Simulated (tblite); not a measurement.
**Molecular dynamics, with input and output: NF3**

System: NF3 (nitrogen trifluoride).
Method: GFN2-xTB Langevin dynamics, gas phase (tblite 0.8.0).

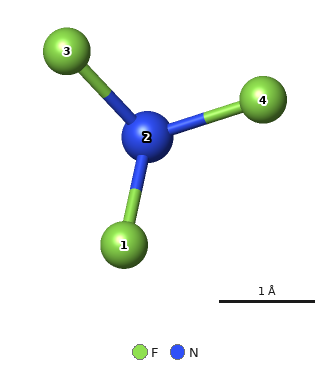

Figure 1. The structure as given in the input (ball-and-stick view, seen on its broad side; atoms are numbered from 1 in the order of the input). Bond lengths as drawn: F–N 1.36 Å.

Results in brief:

| quantity | value |
| --- | --- |
| outcome | finished |
| mean temperature over the second half | 224 K |
| trajectory | 41 frames kept, 1000 fs |
| hardware | 1 CPU thread, shared host |
| wall time | 11 s |
| peak memory | 0.18 GiB |

The input:
```
{"job": {"kind": "md", "xc": "GFN2-xTB", "basis": "xTB", "temperature": 200, "steps": 2000, "every": 50}, "charge": 0, "multiplicity": 1}
F     -0.538799     1.105105    -0.153473
N      0.001280     0.002135     0.427604
F     -0.682458    -1.020436    -0.149943
F      1.230211    -0.082031    -0.147042
```

The first line tells a small driver script what to run in tblite; the rest is the geometry in Å.

Launched with:
```bash
OMP_NUM_THREADS=1 python <driver script> task.json out
```

Log:
```
t/fs     T/K      E/eV
    0.0    82.4   -461.30634
   25.0    40.9   -461.24654
   50.0    92.3   -461.26472
   75.0   117.8   -461.27604
  100.0    76.3   -461.25518
  125.0   124.7   -461.22662
  150.0   149.7   -461.26924
  175.0   282.3   -461.26372
  200.0   278.4   -461.24295
  225.0   210.9   -461.24705
  250.0    88.3   -461.18332
  275.0   260.4   -461.25822
  300.0   240.6   -461.23924
  325.0   238.5   -461.23327
  350.0   225.1   -461.18368
  375.0   213.4   -461.15136
  400.0   197.6   -461.17295
  425.0   321.8   -461.27406
  450.0   175.4   -461.22462
  475.0   108.9   -461.20694
  500.0   465.0   -461.25369
  525.0   340.6   -461.20121
  550.0   210.0   -461.15832
  575.0   234.1   -461.23952
  600.0   214.0   -461.18577
  625.0   199.2   -461.18843
  650.0   175.3   -461.21267
  675.0   341.2   -461.25498
  700.0   339.1   -461.23895
  725.0   158.8   -461.22523
  750.0   213.6   -461.21036
  775.0   324.7   -461.24939
  800.0   240.6   -461.23925
  825.0   165.1   -461.26206
  850.0   105.2   -461.28528
  875.0    79.5   -461.26626
  900.0   136.7   -461.29300
  925.0   126.2   -461.26355
  950.0   184.2   -461.23930
  975.0   265.0   -461.25951
 1000.0   187.3   -461.25143
```

Trajectory as extended XYZ (Å, eV, eV/Å), 21 of the 41 frames kept, from step=0 to step=40:
```
4
Properties=species:S:1:pos:R:3:forces:R:3 step=0 time_fs=0.0 energy=-461.30634 temperature=82.4
F    -0.5388    1.1051   -0.1535   -0.0020   0.0024  -0.0016
N     0.0013    0.0021    0.4276    0.0077  -0.0050  -0.0025
F    -0.6825   -1.0204   -0.1499   -0.0006   0.0016   0.0008
F     1.2302   -0.0820   -0.1470   -0.0050   0.0010   0.0033
4
Properties=species:S:1:pos:R:3:forces:R:3 step=2 time_fs=50.0 energy=-461.26472 temperature=92.3
F    -0.5646    1.1168   -0.0912    0.1939  -0.1468  -0.2272
N     0.0012   -0.0312    0.3972    0.5600   0.7607   1.1204
F    -0.6749   -1.0036   -0.1654   -0.4710  -0.7168  -0.6846
F     1.2487   -0.0860   -0.1715   -0.2829   0.1029  -0.2086
4
Properties=species:S:1:pos:R:3:forces:R:3 step=4 time_fs=100.0 energy=-461.25518 temperature=76.3
F    -0.5716    1.1193    0.0907    0.1806  -0.6400   0.1002
N     0.0176   -0.0758    0.4420    0.8067   0.3276  -0.9229
F    -0.6477   -1.0091   -0.2532   -0.4696   0.0595   0.1508
F     1.2165   -0.0500   -0.2982   -0.5177   0.2529   0.6719
4
Properties=species:S:1:pos:R:3:forces:R:3 step=6 time_fs=150.0 energy=-461.26924 temperature=149.7
F    -0.5268    1.0777    0.2038   -0.7002   0.1782  -0.0595
N     0.0218   -0.1192    0.4146    0.7234  -0.3097  -0.2692
F    -0.6797   -1.0139   -0.3588    0.0436   0.5022   0.1380
F     1.2006    0.0284   -0.2854   -0.0668  -0.3707   0.1907
4
Properties=species:S:1:pos:R:3:forces:R:3 step=8 time_fs=200.0 energy=-461.24295 temperature=278.4
F    -0.5775    0.9840    0.3382   -0.0329   0.6558   0.2575
N     0.0874   -0.1893    0.3702   -1.2325  -0.3828   0.6657
F    -0.6991   -0.9137   -0.5061    0.5876  -0.2393  -0.1519
F     1.2224    0.0738   -0.2397    0.6778  -0.0336  -0.7714
4
Properties=species:S:1:pos:R:3:forces:R:3 step=10 time_fs=250.0 energy=-461.18332 temperature=88.3
F    -0.7119    0.9005    0.4363    0.4951  -0.4967   0.4892
N     0.0559   -0.2559    0.4223   -0.8444   0.6140  -2.1959
F    -0.5155   -0.8651   -0.7227    0.0020  -0.2729   1.0331
F     1.1964    0.1577   -0.1597    0.3473   0.1557   0.6737
4
Properties=species:S:1:pos:R:3:forces:R:3 step=12 time_fs=300.0 energy=-461.23924 temperature=240.6
F    -0.7143    0.8389    0.3989   -1.3806   1.0747   0.2487
N     0.0025   -0.2513    0.3604    0.4704  -0.8161  -0.0626
F    -0.4604   -0.9098   -0.7584    0.0553   0.0171   0.0367
F     1.1831    0.2607   -0.0410    0.8548  -0.2758  -0.2227
4
Properties=species:S:1:pos:R:3:forces:R:3 step=14 time_fs=350.0 energy=-461.18368 temperature=225.1
F    -0.8771    0.7997    0.3675    0.5158  -0.8829  -0.1071
N    -0.0123   -0.2991    0.3328    0.7189   1.6891   0.2951
F    -0.3442   -0.9478   -0.7613    0.0764   0.0743  -0.3129
F     1.2405    0.3732    0.0135   -1.3112  -0.8805   0.1249
4
Properties=species:S:1:pos:R:3:forces:R:3 step=16 time_fs=400.0 energy=-461.17295 temperature=197.6
F    -1.0233    0.6948    0.2764    0.2270   0.3557  -0.5190
N    -0.0298   -0.2040    0.3425    1.4241  -0.0076   1.2990
F    -0.1460   -0.9904   -0.6940   -0.5949  -0.5657  -1.0215
F     1.2011    0.4507    0.0302   -1.0563   0.2177   0.2414
4
Properties=species:S:1:pos:R:3:forces:R:3 step=18 time_fs=450.0 energy=-461.22462 temperature=175.4
F    -0.9434    0.6816    0.2723   -0.4178  -0.4872   0.2820
N     0.0737   -0.2182    0.3910   -0.4932   0.4300  -0.7782
F    -0.1825   -1.1021   -0.6743    0.4357   0.7374   0.6517
F     1.0813    0.5860   -0.0212    0.4753  -0.6803  -0.1555
4
Properties=species:S:1:pos:R:3:forces:R:3 step=20 time_fs=500.0 energy=-461.25369 temperature=465.0
F    -0.9899    0.6036    0.4224    0.4245  -0.3044   0.0215
N     0.1574   -0.2137    0.3360   -1.1554   0.1388   1.1513
F    -0.1725   -1.0514   -0.6460    0.0683  -0.2748  -0.5863
F     1.0559    0.6099   -0.1588    0.6625   0.4403  -0.5865
4
Properties=species:S:1:pos:R:3:forces:R:3 step=22 time_fs=550.0 energy=-461.15832 temperature=210.0
F    -0.9739    0.5352    0.6170    1.0890  -0.3143  -0.3012
N     0.1758   -0.2353    0.3460    0.2936   1.5298  -0.1586
F    -0.2115   -0.9984   -0.6309   -0.4721  -0.8780  -0.5155
F     1.0654    0.6413   -0.3758   -0.9105  -0.3375   0.9753
4
Properties=species:S:1:pos:R:3:forces:R:3 step=24 time_fs=600.0 energy=-461.18577 temperature=214.0
F    -0.8338    0.5255    0.6496   -1.9570   0.4253   0.2636
N     0.1471   -0.2484    0.2963    2.0649  -0.2374   0.6128
F    -0.2408   -1.0305   -0.7204   -0.5421   0.0898  -0.4877
F     0.9758    0.6925   -0.2824    0.4341  -0.2777  -0.3887
4
Properties=species:S:1:pos:R:3:forces:R:3 step=26 time_fs=650.0 energy=-461.21267 temperature=175.3
F    -0.8522    0.5342    0.6321    0.0639  -0.0011   0.2101
N     0.2020   -0.2315    0.3360   -0.1728   0.2158  -1.2163
F    -0.3391   -1.0436   -0.6980    0.8224   0.7842   0.7188
F     1.0522    0.6845   -0.3165   -0.7135  -0.9990   0.2875
4
Properties=species:S:1:pos:R:3:forces:R:3 step=28 time_fs=700.0 energy=-461.23895 temperature=339.1
F    -0.8632    0.7206    0.5355    0.2500   0.4216  -0.3948
N     0.1860   -0.1186    0.3451   -0.3349  -1.3699   0.7191
F    -0.3450   -1.0808   -0.4833   -0.1054  -0.0093   0.0972
F     1.0811    0.4520   -0.4416    0.1903   0.9576  -0.4216
4
Properties=species:S:1:pos:R:3:forces:R:3 step=30 time_fs=750.0 energy=-461.21036 temperature=213.6
F    -0.7481    0.9144    0.4059    0.2065  -0.3375  -0.1641
N     0.2079   -0.0403    0.3999   -0.5079  -1.1168  -0.9078
F    -0.4296   -1.1810   -0.2333    0.1996   1.0385   0.8674
F     1.0344    0.3008   -0.6023    0.1017   0.4158   0.2045
4
Properties=species:S:1:pos:R:3:forces:R:3 step=32 time_fs=800.0 energy=-461.23925 temperature=240.6
F    -0.6950    0.9924    0.1818   -0.6341   0.0864  -0.2656
N     0.1756    0.0050    0.3554    0.4783  -0.6801   0.8704
F    -0.4987   -1.1880    0.0533    0.2754   0.9129  -0.2907
F     1.0742    0.1963   -0.6322   -0.1196  -0.3191  -0.3141
4
Properties=species:S:1:pos:R:3:forces:R:3 step=34 time_fs=850.0 energy=-461.28528 temperature=105.2
F    -0.7090    1.0393    0.0625    0.6327  -0.5122   0.1248
N     0.2052    0.0285    0.3919   -0.6011   0.2700  -0.3571
F    -0.5175   -1.0943    0.1500    0.0592   0.0682   0.1370
F     1.0851    0.0387   -0.6365   -0.0908   0.1740   0.0952
4
Properties=species:S:1:pos:R:3:forces:R:3 step=36 time_fs=900.0 energy=-461.29300 temperature=136.7
F    -0.6964    1.0190    0.1224    0.1214  -0.4038   0.1618
N     0.1993   -0.0033    0.3845    0.0794   0.7344  -0.1261
F    -0.4933   -1.1201    0.1334   -0.1744  -0.1529  -0.1393
F     1.0525    0.1081   -0.6745   -0.0264  -0.1777   0.1036
4
Properties=species:S:1:pos:R:3:forces:R:3 step=38 time_fs=950.0 energy=-461.23930 temperature=184.2
F    -0.7859    0.9392    0.1868   -0.4199   0.0982  -0.1838
N     0.1509   -0.0132    0.3918    1.2072   0.8275   0.6044
F    -0.3691   -1.1389   -0.0027   -1.1558  -1.3442  -0.2678
F     1.0537    0.2139   -0.6080    0.3685   0.4185  -0.1528
4
Properties=species:S:1:pos:R:3:forces:R:3 step=40 time_fs=1000.0 energy=-461.25143 temperature=187.3
F    -0.8092    0.8262    0.3211    0.3115   0.0818   0.3621
N     0.2269   -0.0523    0.4016   -0.7421  -0.0178  -1.1782
F    -0.3955   -1.1823   -0.1331    0.7862   0.4421   0.2612
F     1.0476    0.3995   -0.6194   -0.3556  -0.5061   0.5550
```

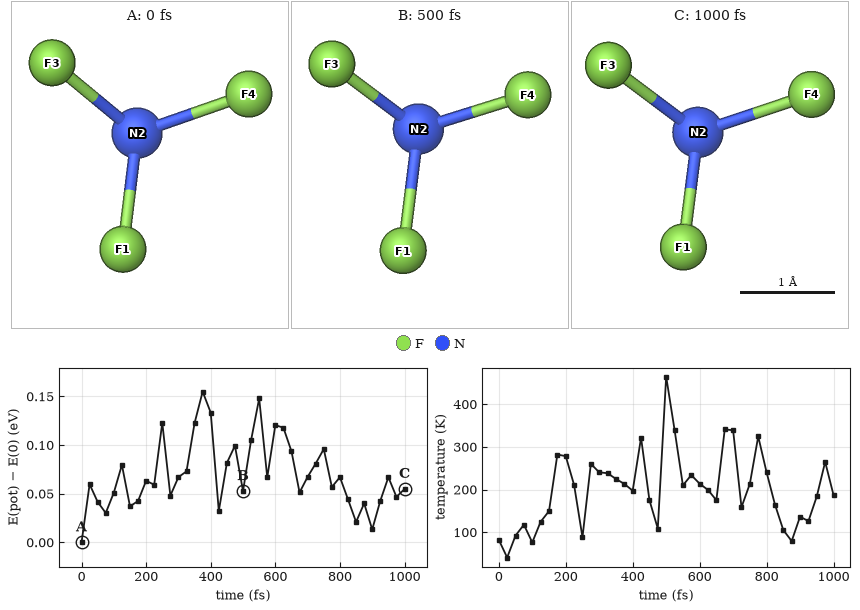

Figure 2. Frames of the molecular dynamics (ball-and-stick, seen at a tilt) above the curves, on which the letters mark them. The trajectory kept here has 41 frames over 1000 fs. The temperature starts at 82 K, ranges from 41 to 465 K and averages 224 K over the second half. The potential energy ends 0.055 eV above its first value. After an unweighted best fit of the last frame on the first, the root-mean-square displacement is 0.03 Å.
